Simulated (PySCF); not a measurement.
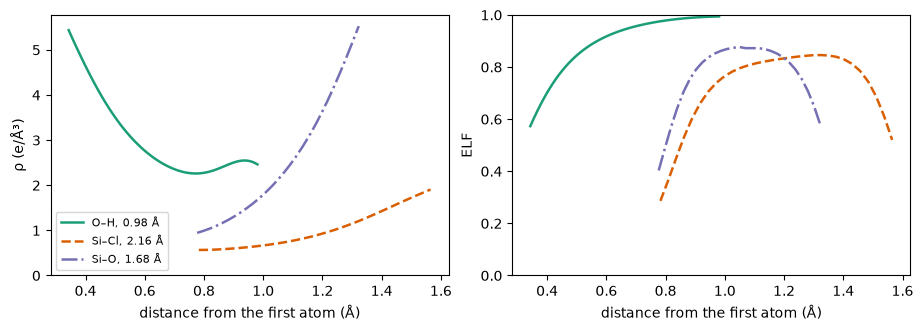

*ClHOSi (SMILES O[Si]Cl). Total electron density and electron localisation function along straight lines between neighbouring atoms. The curves leave out the atomic cores.*

Geometry: BLYP-D3(BJ)/def2-SVP.

All numbers below come from PySCF 2.14.0, Gaussian-basis quantum chemistry of an isolated molecule with PySCF, energy and nuclear gradient, functional PBE0.

```yaml
atoms:
  - { symbol: Cl, position_ang: [-1.3370, 3.2048, 0.2957] }
  - { symbol: O, position_ang: [-1.9854, 0.4178, -0.5142] }
  - { symbol: Si, position_ang: [-1.6190, 1.8307, -1.3452] }
  - { symbol: H, position_ang: [-2.0090, 0.4442, 0.4657] }
```

Compare the contacts.

O–H (0.98 Å): ρ at the midpoint is about 3.6 e/Å³; the ELF climbs to about 1 towards the hydrogen, as it does in any bond to H: a covalent bond by its length.
Si–Cl (2.16 Å): ρ is about 0.75 e/Å³ halfway; the ELF peaks at about 0.85 between the atoms, as expected for a shared but strongly polarised pair.
Si–O (1.68 Å): ρ is about 1.1 e/Å³ halfway; the ELF peaks at about 0.90 between the atoms; a polar covalent bond.

The PySCF run behind this (4 atoms in its input) took 7.2 s on 2 threads of Arm Neoverse V2. The host was shared with other jobs.
